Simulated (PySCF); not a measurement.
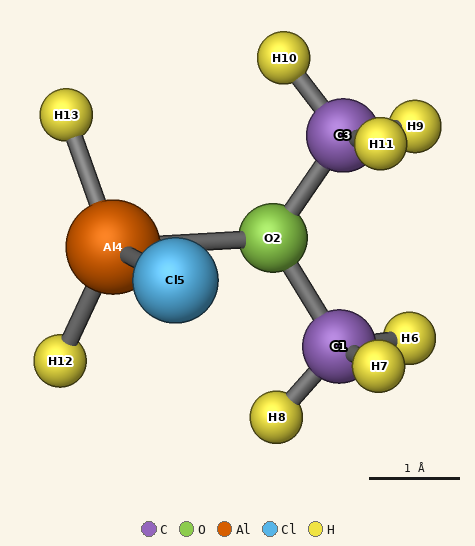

The structure (ball-and-stick view, seen at a tilt; atoms are numbered from 1 in the order of the input). Sticks mark near contacts. Bond lengths as drawn: Al–Cl 2.16 Å, Al–H 1.59 Å, Al–O 1.98 Å, C–H 1.10 Å and C–O 1.43 Å.

## Two runs on C2H8AlClO

System: C2H8AlClO, SMILES C[O+](C)[AlH2-][Cl].
Method of run A: GIAO PBE0/STO-3G NMR shielding, non-relativistic, gas phase (PySCF 2.14.0).

The geometry comes from this level: PBE0-D3(BJ)/def2-SVP. Text and figures count atoms from 1; the logs count them from 0 in places.

### Input, run A
```
{"job": {"kind": "nmr", "xc": "PBE0", "basis": "STO-3G", "pop": true}, "charge": 0, "multiplicity": 1}
C     -1.027894    -0.867462    -0.902622
O     -0.394849     0.004728     0.030924
C     -0.824813     1.360850    -0.056930
Al     1.532576    -0.297642     0.348073
Cl     2.190976     0.332007    -1.606443
H     -2.115242    -0.844899    -0.738622
H     -0.781828    -0.562871    -1.931569
H     -0.640148    -1.875709    -0.712150
H     -1.914315     1.405042     0.087480
H     -0.317529     1.911076     0.744417
H     -0.544109     1.783639    -1.034347
H      1.547543    -1.871917     0.575178
H      1.807768     0.754908     1.508161
```

The first line tells a small driver script what to run in PySCF; the rest is the geometry in Å.

Command:
```bash
OMP_NUM_THREADS=1 python <driver script> task.json out
```

Hardware: 1 CPU thread, shared host.

### Output (run A)
```
coarse grid: 11472 points
cycle   1  E = -848.6399685789  dE = -2.239e-01  |g| = 3.873e-01  |ddm| = 3.941e+00
cycle   2  E = -848.6627325958  dE = -2.276e-02  |g| = 3.488e-01  |ddm| = 1.049e+00
cycle   3  E = -848.6968044803  dE = -3.407e-02  |g| = 3.821e-02  |ddm| = 4.362e-01
cycle   4  E = -848.6972765481  dE = -4.721e-04  |g| = 8.864e-03  |ddm| = 7.195e-02
cycle   5  E = -848.6973032402  dE = -2.669e-05  |g| = 9.239e-04  |ddm| = 1.466e-02
cycle   6  E = -848.6973035974  dE = -3.572e-07  |g| = 2.196e-04  |ddm| = 2.075e-03
final grid: 100240 points
cycle   7  E = -848.6471606224  dE = -2.987e-06  |g| = 5.520e-03  |ddm| = 1.396e-02
cycle   8  E = -848.6471606924  dE = -6.993e-08  |g| = 5.509e-03  |ddm| = 1.237e-02
cycle   9  E = -848.6471691335  dE = -8.441e-06  |g| = 2.384e-04  |ddm| = 6.298e-03
cycle  10  E = -848.6471691524  dE = -1.893e-08  |g| = 5.804e-06  |ddm| = 3.508e-04
cycle  11  E = -848.6471691524  dE = -1.478e-11  |g| = 1.763e-06  |ddm| = 1.575e-05
converged SCF energy = -848.6471691524

GIAO shielding tensors (ppm)
atom      isotropic    diamagn.    paramagn.     s11        s22        s33       span
  0 C      179.526     248.097     -68.571    151.594    157.570    229.414     77.820
  1 O      402.798     377.420      25.378    369.968    416.028    422.399     52.431
  2 C      179.571     248.156     -68.585    151.692    157.460    229.561     77.869
  3 Al     434.814     782.667    -347.853    389.779    450.581    464.084     74.305
  4 Cl    1196.185    1132.725      63.460   1093.940   1187.756   1306.860    212.920
  5 H       30.322      30.387      -0.066     25.812     27.690     37.463     11.651
  6 H       29.929      30.706      -0.777     25.576     29.371     34.840      9.264
  7 H       29.629      31.052      -1.423     24.578     28.005     36.305     11.727
  8 H       30.330      30.419      -0.089     25.809     27.731     37.452     11.643
  9 H       29.639      31.100      -1.462     24.587     27.926     36.403     11.816
 10 H       29.927      30.757      -0.830     25.544     29.363     34.874      9.331
 11 H       30.694      32.483      -1.789     27.139     29.065     35.877      8.738
 12 H       30.704      32.523      -1.819     27.118     29.122     35.872      8.754
```

The input of run B differs as follows (lines with − go, lines with + come):
```diff
-"basis": "STO-3G"
+"basis": "6-31G"
```

Predict how the results change.

The total energy of run B is 6104.9 kcal/mol lower, which measures the change of settings and not a stability. The HOMO goes from −4.65 to −7.64 eV. The LUMO goes from 5.35 to 0.37 eV. The dipole moment goes from 5.73 to 5.78 D. Of all shieldings, the largest change is that of Cl5, by −167.0 ppm. The SCF takes 12 iterations against 11. The basis functions go from 41 to 69.

### Output (run B)
```
coarse grid: 11472 points
cycle   1  E = -858.3847907970  dE =  2.453e-01  |g| = 3.947e-01  |ddm| = 2.926e+00
cycle   2  E = -858.3764663229  dE =  8.324e-03  |g| = 4.825e-01  |ddm| = 9.508e-01
cycle   3  E = -858.4261999765  dE = -4.973e-02  |g| = 6.306e-02  |ddm| = 4.642e-01
cycle   4  E = -858.4269823364  dE = -7.824e-04  |g| = 2.054e-02  |ddm| = 8.514e-02
cycle   5  E = -858.4271013462  dE = -1.190e-04  |g| = 2.020e-03  |ddm| = 2.983e-02
cycle   6  E = -858.4271029469  dE = -1.601e-06  |g| = 3.717e-04  |ddm| = 3.939e-03
final grid: 100240 points
cycle   7  E = -858.3758542051  dE = -5.426e-06  |g| = 8.712e-03  |ddm| = 1.578e-02
cycle   8  E = -858.3758420025  dE =  1.220e-05  |g| = 1.203e-02  |ddm| = 1.327e-02
cycle   9  E = -858.3758700087  dE = -2.801e-05  |g| = 1.088e-03  |ddm| = 7.830e-03
cycle  10  E = -858.3758702996  dE = -2.909e-07  |g| = 6.054e-05  |ddm| = 1.088e-03
cycle  11  E = -858.3758703008  dE = -1.202e-09  |g| = 1.708e-05  |ddm| = 1.314e-04
cycle  12  E = -858.3758703009  dE = -8.868e-11  |g| = 4.556e-06  |ddm| = 2.903e-05
converged SCF energy = -858.3758703009

GIAO shielding tensors (ppm)
atom      isotropic    diamagn.    paramagn.     s11        s22        s33       span
  0 C      140.412     245.894    -105.482    108.550    115.398    197.289     88.739
  1 O      330.089     398.567     -68.478    313.758    326.044    350.465     36.707
  2 C      140.547     245.933    -105.386    108.338    115.587    197.717     89.378
  3 Al     458.083     796.278    -338.195    419.667    451.233    503.349     83.681
  4 Cl    1029.187    1149.933    -120.746    912.223   1012.858   1162.479    250.256
  5 H       29.258      29.520      -0.262     25.108     26.837     35.828     10.720
  6 H       28.721      29.068      -0.347     23.976     28.029     34.159     10.183
  7 H       28.420      29.292      -0.872     23.631     26.761     34.867     11.237
  8 H       29.275      29.549      -0.274     25.142     26.844     35.840     10.698
  9 H       28.437      29.305      -0.868     23.644     26.750     34.917     11.273
 10 H       28.716      29.079      -0.363     23.965     27.985     34.198     10.233
 11 H       27.569      29.908      -2.339     23.782     26.039     32.884      9.103
 12 H       27.581      29.913      -2.333     23.794     26.080     32.867      9.073
```

### The two runs side by side

| quantity | run A | run B |
| --- | --- | --- |
| outcome | converged | converged |
| total energy (hartree) | −848.647169 | −858.375870 |
| HOMO (eV) | −4.65 | −7.64 |
| LUMO (eV) | 5.35 | 0.37 |
| dipole moment (D) | 5.73 | 5.78 |
| shielding of C1 (ppm) | 179.5 | 140.4 |
| shielding of O2 (ppm) | 402.8 | 330.1 |
| shielding of C3 (ppm) | 179.6 | 140.5 |
| shielding of Al4 (ppm) | 434.8 | 458.1 |
| shielding of Cl5 (ppm) | 1196.2 | 1029.2 |
| shielding of H12 (ppm) | 30.7 | 27.6 |
| shielding of H13 (ppm) | 30.7 | 27.6 |
| SCF iterations | 11 | 12 |
| basis functions | 41 | 69 |
| wall time (shared host) | 3.3 s | 6.3 s |

Hardware for the timed runs behind this: one thread of Arm Neoverse V2. The machines were shared with other jobs.
